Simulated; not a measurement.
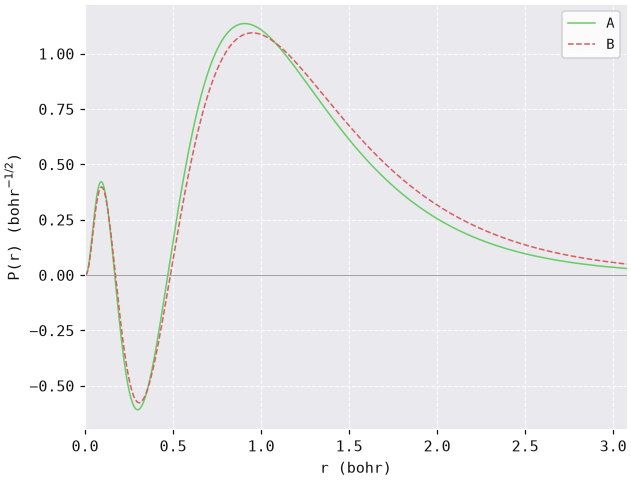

Two nuclei with the same 85 electrons, [Xe] 4f14 5d10 6s2 6p5, were computed: Fr²⁺; Z = 85.5 with 85 electrons. The calculation used the in-house radial solver at this level: scalar-relativistic Kohn-Sham, PBEsol, spin-unpolarised, spherical densities, finite nucleus.

The plot shows P(r) = r R(r) of the 5d orbital in both runs (large components where relativistic).

Assign A and B.

Answer. A is Fr²⁺ (⟨r⟩ = 1.03 bohr, eigenvalue −73.7 eV); B is Z = 85.5 with 85 electrons (⟨r⟩ = 1.10 bohr, eigenvalue −47.3 eV). The larger nuclear charge pulls the orbital in.

Run times: two timed runs behind this took 0.26 s of wall time each, on one thread (processor not recorded).
